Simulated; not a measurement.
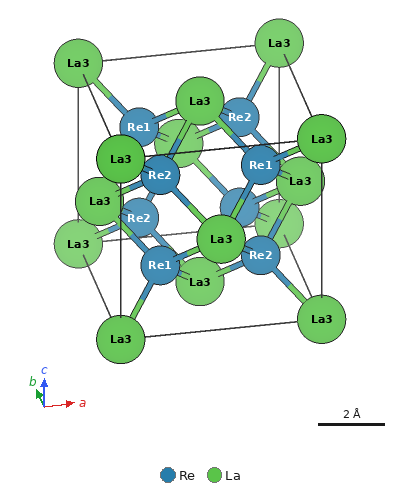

*The starting structure (ball-and-stick view of the cell 4 times as large as that of the calculation, set on its symmetry axes, seen at an oblique angle; atoms are numbered from 1 in the order of the input).*

Near neighbours in the crystal (not all of them lie inside the picture): Re has 4 La at 2.73 Å; La has 8 Re at 2.73 Å.

**Geometry relaxation, with input and output: LaRe2 (part 1 of 2)**

- system: LaRe2 (3 atoms in the cell)
- method: DFT with r2SCAN, PAW plane waves, no spin polarisation

The structure is a generated one, with these elements put on the sites of a known structure type; it need not be a known phase. Figures and captions count atoms from 1; the log counts them from 0 in places.

What the program printed:
```
La: projections on atomic orbitals take those of the free atom [Kr 4d10] 4f0 5s2 5p6 5d1 6s2, of charge +0.00 (hamiltonian.pseudopotentials.projection_atoms); the dataset's partial waves leave at most 1.9e-5 of an orbital's norm unspanned inside its sphere
Engine: dft, aarch64-unknown-linux-gnu
Pseudopotentials: kind: paw
Pseudopotential: Re, paw, valence charge 15, recommended cutoff 500 eV (meta_gga), Re.paw
Pseudopotential: La, paw, valence charge 11, recommended cutoff 500 eV (meta_gga), La.paw
Functional definition: r2SCAN
  parameter k0 = 0.174
  parameter k1 = 0.065
  parameter a1 = 4.9479
  exchange = r2scan_x(k0 = k0, k1 = k1, a1 = a1)
  correlation = r2scan_c
Crystal: 3 atoms, lattice volume = 62.994 Å³
Basis set: ecut = 500 eV, 1639 PW (Γ), exchange–correlation on 144×144×144 points (64 copies of the dense FFT grid, shifted against one another)
Bands: 25, of which v1, the nominal top of the filled ones, is band 21 counted from 1 (20 counted from 0)
Symmetry: 48 space group operations
Space group: Fm-3m (ITA 225), of the structure as read, at distance tolerance 1.2e-3 Å
k-points: 35 of 729
Non-local potential: Re, projectors of the file, l = 0: 3, l = 1: 2, l = 2: 2, l = 3: 1
Non-local potential: La, projectors of the file, l = 0: 3, l = 1: 2, l = 2: 2, l = 3: 3
PAW form: soft (Blöchl's): semilocal exchange-correlation on the pseudo side does not see the compensation charge
PAW frozen core: Re, regenerated for the run's functional (the file was generated under x = pbe(κ = 0.804, μ = 0.2195149727645171), c = pbe(β = 0.06672455060314922))
PAW frozen core: La, regenerated for the run's functional (the file was generated under x = pbe(κ = 0.804, μ = 0.2195149727645171), c = pbe(β = 0.06672455060314922))
PAW one-centre angular grid: Re, 590 points (default); XC on 160 Gauss nodes
PAW one-centre angular grid: La, 974 points (default); XC on 160 Gauss nodes
Initial density: read from a saved state, or passed on in memory by an earlier SCF of this step, an earlier step, the calling program or the single point that the run made first
Initial wavefunctions: pseudopotential atomic-orbital guess
Functional: x = r2scan, c = r2scan; τ floored in thin density (d = 2e-4 eV/Å³)
iter 1 solved again at ethr=1.61e-6 eV; its pass at ethr=3.10e-3 eV (dr2=6.59e-4 eV) is discarded
SCF iter   1: F=-28019.886843 eV  HF=-28019.881587 eV  |F-HF|=5.26e-3  |Δ(HF+E_count)|=         —  Δρ=1.52e-3  dr2=5.41e-4  dr2_τ=6.15e-3  ethr=1.61e-6  ⟨swp⟩=3.4  Hψ=6448  notcnv=0
preconditioner: auto → Kerker (q_TF=auto, 2.540 Å⁻¹)  [metal: Δε(μ)=0.037 eV  Ē_g=7.287 eV  σ=0.100 eV  W_gap=0.09  n_scr=14 (ndim 8)  ℏωp=22.4 eV  f_vac=0.004  D(μ)=3.74/eV (n_scr^D=26)]
SCF iter   2: F=-28019.887448 eV  HF=-28019.887164 eV  |F-HF|=2.83e-4  |Δ(HF+E_count)|=   5.58e-3  Δρ=9.43e-4  dr2=2.59e-4  dr2_τ=4.45e-5  ethr=1.32e-6  ⟨swp⟩=2.1  Hψ=1803  notcnv=0
SCF iter   3: F=-28019.887463 eV  HF=-28019.887439 eV  |F-HF|=2.35e-5  |Δ(HF+E_count)|=   2.75e-4  Δρ=1.65e-4  dr2=2.44e-5  dr2_τ=3.44e-6  ethr=6.33e-7  ⟨swp⟩=2.0  Hψ=1316  notcnv=0
SCF iter   4: F=-28019.887466 eV  HF=-28019.887464 eV  |F-HF|=1.96e-6  |Δ(HF+E_count)|=   2.53e-5  Δρ=8.02e-5  dr2=4.75e-6  dr2_τ=4.92e-7  ethr=5.95e-8  ⟨swp⟩=2.0  Hψ=1184  notcnv=0
SCF iter   5: F=-28019.887467 eV  HF=-28019.887467 eV  |F-HF|=8.51e-8  |Δ(HF+E_count)|=   2.39e-6  Δρ=2.58e-5  dr2=7.26e-7  dr2_τ=1.95e-7  ethr=1.16e-8  ⟨swp⟩=2.0  Hψ=1173  notcnv=0
SCF iter   6: F=-28019.887467 eV  HF=-28019.887467 eV  |F-HF|=3.94e-8  |Δ(HF+E_count)|=   2.51e-7  Δρ=1.03e-5  dr2=8.15e-8  dr2_τ=1.01e-8  ethr=2.44e-10  ⟨swp⟩=7.0  Hψ=6699  notcnv=0
SCF 1 converged in 6 iterations: F = -28019.887467 eV  dr2 = 8.15e-8
  greatest PAW one-centre occupation: 1.000 electrons in one spin orbital (limit 2), on the Re atom at site 1 (counted from 0), in its partial waves of l = 0
relax step   1: F+E_penalty+E_count = -28019.88746708 eV  Δ(F+E_penalty+E_count) = +0.000e0 eV  max|allowed force component| = 8.018e-17 eV/Å  Δτ_max = 0.0000 Å  P = -3.208 GPa  Ω = 62.994 Å³  (6 SCF iters, dr2 threshold 1.00e-7 eV, accepted)
Crystal: 3 atoms, lattice volume = 58.729 Å³
Basis set: ecut = 500 eV, 1459 PW (Γ), exchange–correlation on 144×144×144 points (64 copies of the dense FFT grid, shifted against one another)
Initial density: handed on by an earlier stage of this run
Initial wavefunctions: those handed on with the density
iter 1 solved again at ethr=3.34e-5 eV; its pass at ethr=3.10e-3 eV (dr2=1.37e-2 eV) is discarded
SCF iter   1: F=-28019.860482 eV  HF=-28019.599575 eV  |F-HF|=2.61e-1  |Δ(HF+E_count)|=         —  Δρ=5.44e-3  dr2=1.44e-2  dr2_τ=2.62e-1  ethr=3.34e-5  ⟨swp⟩=2.0  Hψ=6496  notcnv=0
preconditioner: auto → Kerker (q_TF=auto, 2.570 Å⁻¹)  [metal: Δε(μ)=0.083 eV  Ē_g=7.685 eV  σ=0.100 eV  W_gap=0.20  n_scr=14 (ndim 8)  ℏωp=23.2 eV  f_vac=0.000  D(μ)=3.16/eV (n_scr^D=26)]
SCF iter   2: F=-28019.867579 eV  HF=-28019.868648 eV  |F-HF|=1.07e-3  |Δ(HF+E_count)|=   2.69e-1  Δρ=3.29e-3  dr2=6.53e-3  dr2_τ=4.33e-4  ethr=3.34e-5  ⟨swp⟩=2.0  Hψ=1890  notcnv=0
SCF iter   3: F=-28019.867906 eV  HF=-28019.868114 eV  |F-HF|=2.08e-4  |Δ(HF+E_count)|=   5.33e-4  Δρ=1.37e-3  dr2=1.60e-3  dr2_τ=2.18e-4  ethr=1.59e-5  ⟨swp⟩=1.9  Hψ=1184  notcnv=0
SCF iter   4: F=-28019.868172 eV  HF=-28019.868153 eV  |F-HF|=1.90e-5  |Δ(HF+E_count)|=   3.89e-5  Δρ=4.31e-4  dr2=1.67e-4  dr2_τ=6.65e-6  ethr=3.90e-6  ⟨swp⟩=2.2  Hψ=1253  notcnv=0
SCF iter   5: F=-28019.868191 eV  HF=-28019.868194 eV  |F-HF|=3.00e-6  |Δ(HF+E_count)|=   4.08e-5  Δρ=1.48e-4  dr2=2.02e-5  dr2_τ=8.54e-7  ethr=4.08e-7  ⟨swp⟩=2.3  Hψ=1273  notcnv=0
SCF iter   6: F=-28019.868195 eV  HF=-28019.868196 eV  |F-HF|=1.03e-6  |Δ(HF+E_count)|=   1.43e-6  Δρ=6.20e-5  dr2=2.49e-6  dr2_τ=2.46e-7  ethr=4.93e-8  ⟨swp⟩=2.0  Hψ=1262  notcnv=0
SCF iter   7: F=-28019.868196 eV  HF=-28019.868196 eV  |F-HF|=7.16e-8  |Δ(HF+E_count)|=   2.46e-7  Δρ=1.57e-5  dr2=8.42e-8  dr2_τ=7.65e-9  ethr=7.32e-10  ⟨swp⟩=8.6  Hψ=7698  notcnv=0
SCF 2 converged in 7 iterations: F = -28019.868196 eV  dr2 = 8.42e-8
relax step   2: F+E_penalty+E_count = -28019.86819587 eV  Δ(F+E_penalty+E_count) = +1.927e-2 eV  max|allowed force component| = 3.762e-16 eV/Å  Δτ_max = 0.0000 Å  P = +5.387 GPa  Ω = 58.729 Å³  energy of the carried Pulay correction = +1.180e-3 eV  (7 SCF iters, dr2 threshold 3.00e-7 eV, rejected (line search))
Crystal: 3 atoms, lattice volume = 61.331 Å³
Basis set: ecut = 500 eV, 1471 PW (Γ), exchange–correlation on 144×144×144 points (64 copies of the dense FFT grid, shifted against one another)
iter 1 solved again at ethr=1.85e-5 eV; its pass at ethr=3.10e-3 eV (dr2=7.60e-3 eV) is discarded
SCF iter   1: F=-28019.901829 eV  HF=-28019.779425 eV  |F-HF|=1.22e-1  |Δ(HF+E_count)|=         —  Δρ=3.88e-3  dr2=7.81e-3  dr2_τ=1.04e-1  ethr=1.85e-5  ⟨swp⟩=2.0  Hψ=6298  notcnv=0
preconditioner: auto → Kerker (q_TF=auto, 2.551 Å⁻¹)  [metal: Δε(μ)=0.013 eV  Ē_g=7.395 eV  σ=0.100 eV  W_gap=0.03  n_scr=14 (ndim 8)  ℏωp=22.7 eV  f_vac=0.004  D(μ)=3.50/eV (n_scr^D=26)]
SCF iter   2: F=-28019.906197 eV  HF=-28019.906905 eV  |F-HF|=7.08e-4  |Δ(HF+E_count)|=   1.27e-1  Δρ=2.04e-3  dr2=2.90e-3  dr2_τ=3.90e-4  ethr=1.85e-5  ⟨swp⟩=2.0  Hψ=1760  notcnv=0
SCF iter   3: F=-28019.906519 eV  HF=-28019.906643 eV  |F-HF|=1.24e-4  |Δ(HF+E_count)|=   2.62e-4  Δρ=1.15e-3  dr2=1.08e-3  dr2_τ=2.13e-5  ethr=7.09e-6  ⟨swp⟩=1.2  Hψ=1021  notcnv=0
SCF iter   4: F=-28019.906596 eV  HF=-28019.906614 eV  |F-HF|=1.76e-5  |Δ(HF+E_count)|=   2.98e-5  Δρ=3.05e-4  dr2=1.14e-4  dr2_τ=1.13e-6  ethr=2.64e-6  ⟨swp⟩=2.2  Hψ=1271  notcnv=0
SCF iter   5: F=-28019.906610 eV  HF=-28019.906609 eV  |F-HF|=8.85e-7  |Δ(HF+E_count)|=   4.56e-6  Δρ=1.06e-4  dr2=7.32e-6  dr2_τ=4.29e-7  ethr=2.77e-7  ⟨swp⟩=2.2  Hψ=1428  notcnv=0
SCF iter   6: F=-28019.906611 eV  HF=-28019.906612 eV  |F-HF|=7.39e-7  |Δ(HF+E_count)|=   2.69e-6  Δρ=3.98e-5  dr2=1.42e-6  dr2_τ=1.17e-7  ethr=1.79e-8  ⟨swp⟩=2.0  Hψ=1644  notcnv=0
SCF iter   7: F=-28019.906613 eV  HF=-28019.906613 eV  |F-HF|=3.19e-8  |Δ(HF+E_count)|=   1.53e-6  Δρ=9.92e-6  dr2=8.48e-8  dr2_τ=2.94e-9  ethr=3.46e-9  ⟨swp⟩=2.0  Hψ=1236  notcnv=0
SCF iter   8: F=-28019.906613 eV  HF=-28019.906613 eV  |F-HF|=1.24e-9  |Δ(HF+E_count)|=   1.79e-9  Δρ=3.72e-6  dr2=6.57e-9  dr2_τ=4.79e-10  ethr=2.07e-10  ⟨swp⟩=2.0  Hψ=1336  notcnv=0
SCF iter   9: F=-28019.906613 eV  HF=-28019.906613 eV  |F-HF|=1.09e-10  |Δ(HF+E_count)|=   2.46e-9  Δρ=5.87e-7  dr2=2.51e-10  dr2_τ=2.41e-11  ethr=1.60e-11  ⟨swp⟩=2.0  Hψ=1332  notcnv=0
SCF iter  10: F=-28019.906613 eV  HF=-28019.906613 eV  |F-HF|=1.09e-11  |Δ(HF+E_count)|=    0.00e0  Δρ=9.20e-8  dr2=5.25e-12  dr2_τ=5.11e-13  ethr=1.00e-12  ⟨swp⟩=7.0  Hψ=5253  notcnv=0
SCF 3 converged in 10 iterations: F = -28019.906613 eV  dr2 = 5.25e-12
relax step   3: F+E_penalty+E_count = -28019.90661320 eV  Δ(F+E_penalty+E_count) = -1.915e-2 eV  max|allowed force component| = 2.652e-16 eV/Å  Δτ_max = 0.0000 Å  P = -0.309 GPa  Ω = 61.331 Å³  energy of the carried Pulay correction = +4.504e-4 eV  (10 SCF iters, accepted)
Crystal: 3 atoms, lattice volume = 61.172 Å³
iter 1 solved again at ethr=7.27e-8 eV; its pass at ethr=3.10e-3 eV (dr2=2.98e-5 eV) is discarded
SCF iter   1: F=-28019.906798 eV  HF=-28019.906379 eV  |F-HF|=4.19e-4  |Δ(HF+E_count)|=         —  Δρ=2.18e-4  dr2=2.46e-5  dr2_τ=3.62e-4  ethr=7.27e-8  ⟨swp⟩=3.1  Hψ=5718  notcnv=0
preconditioner: auto → Kerker (q_TF=auto, 2.552 Å⁻¹)  [metal: Δε(μ)=0.005 eV  Ē_g=7.435 eV  σ=0.100 eV  W_gap=0.01  n_scr=14 (ndim 8)  ℏωp=22.8 eV  f_vac=0.002  D(μ)=3.45/eV (n_scr^D=26)]
SCF iter   2: F=-28019.906812 eV  HF=-28019.906813 eV  |F-HF|=1.96e-6  |Δ(HF+E_count)|=   4.34e-4  Δρ=1.19e-4  dr2=9.57e-6  dr2_τ=1.02e-6  ethr=6.00e-8  ⟨swp⟩=2.0  Hψ=1603  notcnv=0
SCF iter   3: F=-28019.906812 eV  HF=-28019.906813 eV  |F-HF|=2.65e-7  |Δ(HF+E_count)|=   8.25e-7  Δρ=6.20e-5  dr2=3.17e-6  dr2_τ=1.17e-7  ethr=2.34e-8  ⟨swp⟩=1.4  Hψ=889  notcnv=0
SCF iter   4: F=-28019.906813 eV  HF=-28019.906813 eV  |F-HF|=4.11e-8  |Δ(HF+E_count)|=   6.04e-9  Δρ=1.70e-5  dr2=3.39e-7  dr2_τ=4.14e-9  ethr=7.73e-9  ⟨swp⟩=2.4  Hψ=1126  notcnv=0
SCF iter   5: F=-28019.906813 eV  HF=-28019.906813 eV  |F-HF|=2.39e-9  |Δ(HF+E_count)|=   8.68e-9  Δρ=6.00e-6  dr2=2.55e-8  dr2_τ=1.59e-9  ethr=5.83e-10  ⟨swp⟩=9.4  Hψ=6804  notcnv=0
SCF 4 converged in 5 iterations: F = -28019.906813 eV  dr2 = 2.55e-8
relax step   4: F+E_penalty+E_count = -28019.90681265 eV  Δ(F+E_penalty+E_count) = -1.995e-4 eV  max|allowed force component| = 2.698e-16 eV/Å  Δτ_max = 0.0000 Å  P = -0.004 GPa  Ω = 61.172 Å³  energy of the carried Pulay correction = +4.941e-4 eV  (5 SCF iters, dr2 threshold 2.39e-7 eV, accepted)
Initial wavefunctions: pseudopotential atomic-orbital guess (no wavefunctions were taken with the density)
iter 1 solved again at ethr=3.98e-8 eV; its pass at ethr=3.10e-3 eV (dr2=1.63e-5 eV) is discarded
SCF iter   1: F=-28019.906331 eV  HF=-28019.906331 eV  |F-HF|=5.15e-7  |Δ(HF+E_count)|=         —  Δρ=5.48e-5  dr2=2.41e-7  dr2_τ=2.14e-6  ethr=3.98e-8  ⟨swp⟩=4.1  Hψ=7308  notcnv=0
preconditioner: auto → Kerker (q_TF=auto, 2.552 Å⁻¹)  [metal: Δε(μ)=0.005 eV  Ē_g=7.434 eV  σ=0.100 eV  W_gap=0.01  n_scr=14 (ndim 8)  ℏωp=22.8 eV  f_vac=0.002  D(μ)=3.45/eV (n_scr^D=26)]
SCF iter   2: F=-28019.906332 eV  HF=-28019.906331 eV  |F-HF|=1.16e-7  |Δ(HF+E_count)|=   6.17e-7  Δρ=2.87e-5  dr2=6.79e-8  dr2_τ=5.82e-8  ethr=5.87e-10  ⟨swp⟩=2.5  Hψ=1624  notcnv=0
SCF iter   3: F=-28019.906332 eV  HF=-28019.906332 eV  |F-HF|=1.16e-10  |Δ(HF+E_count)|=   1.26e-7  Δρ=2.43e-6  dr2=3.41e-9  dr2_τ=4.23e-10  ethr=1.66e-10  ⟨swp⟩=2.4  Hψ=1612  notcnv=0
SCF iter   4: F=-28019.906332 eV  HF=-28019.906332 eV  |F-HF|=1.24e-10  |Δ(HF+E_count)|=  9.82e-10  Δρ=9.69e-7  dr2=6.62e-10  dr2_τ=7.26e-11  ethr=8.32e-12  ⟨swp⟩=2.0  Hψ=1266  notcnv=0
SCF iter   5: F=-28019.906332 eV  HF=-28019.906332 eV  |F-HF|=5.46e-11  |Δ(HF+E_count)|=  1.46e-10  Δρ=4.12e-7  dr2=7.17e-11  dr2_τ=1.81e-11  ethr=1.62e-12  ⟨swp⟩=2.1  Hψ=1508  notcnv=0
SCF iter   6: F=-28019.906332 eV  HF=-28019.906332 eV  |F-HF|=2.55e-11  |Δ(HF+E_count)|=  7.64e-11  Δρ=1.55e-7  dr2=1.85e-11  dr2_τ=9.61e-13  ethr=1.00e-12  ⟨swp⟩=6.4  Hψ=4773  notcnv=0
SCF 5 converged in 6 iterations: F = -28019.906332 eV  dr2 = 1.85e-11
relax step   5: F+E_penalty+E_count = -28019.90633154 eV  Δ(F+E_penalty+E_count) = +4.811e-4 eV  max|allowed force component| = 2.344e-16 eV/Å  Δτ_max = 0.0000 Å  P = -0.006 GPa  Ω = 61.172 Å³  stress off target by 6.49e-3 GPa  SCF on the basis re-selected at this cell (its energy is not comparable with the rows above)  (6 SCF iters)
```

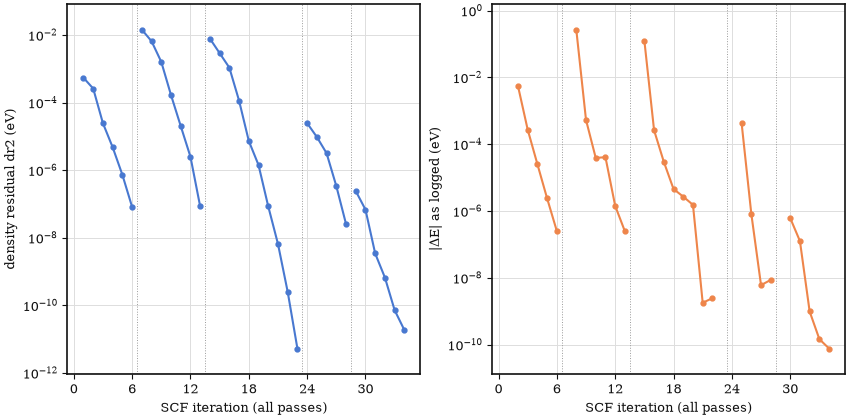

*Convergence of the self-consistent field: density residual dr2 and size of the energy change against the SCF iteration. The dotted lines part the SCF passes of the relaxation: geometry steps, rejected trials and re-solves on a re-selected basis.*

The 5 passes take 5 to 10 iterations each, 34 in all.

The run behind this (3 atoms in its input) took 41 s (wall time) on 2 threads of Arm Neoverse V1, with a peak memory of 0.63 GiB. The command was `dft run input.yaml --threads 2 --pin off --max-ram 2560MiB --backend cpu --events-out ev --progress --plain --runs-dir out`. The host was shared, so the time is rough. The program was a development build.
